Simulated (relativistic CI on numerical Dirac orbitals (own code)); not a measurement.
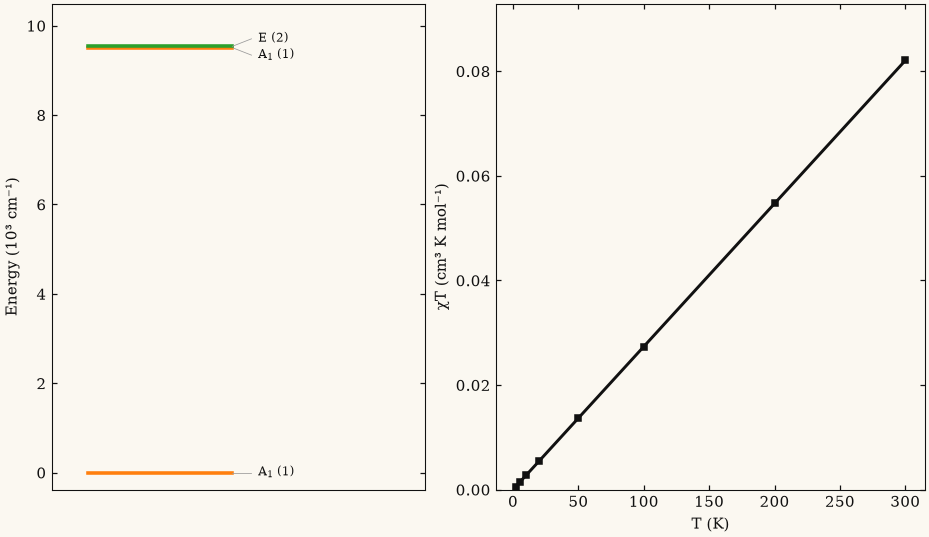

Fe²⁺ (3d⁶) in a field of D3d symmetry with 10Dq = 17,850, Dσ = 580, Dτ = 90 cm⁻¹. Labels give the double-group representation and, in brackets, the degeneracy; the lowest 3 of 141 levels are drawn. Method of calculation: Dirac CI, KLI exchange-only orbitals, Breit term, model QED, valence Slater integrals scaled by 0.65 (radial Dirac CI code). One open-shell configuration in a parametric field without covalency; powder susceptibility by Van Vleck's formula.

What are the ground level and the first gap?

The free ion's lowest level is ⁵D₄. The ground level is A₁, a singlet, with total spin S = 0.01 (from expectation values). The next level lies at 9,510 cm⁻¹ (A₁). The field lowers the ground state by 18,800 cm⁻¹ against the free ion. χT is close to 0 cm³ K mol⁻¹ at 2 K, 0.0137 at 50 K and 0.0820 at 300 K, an effective moment of 0.81 μB at room temperature.

Note: the configuration is the one typed, which at low charge need not be the free ion's ground configuration.
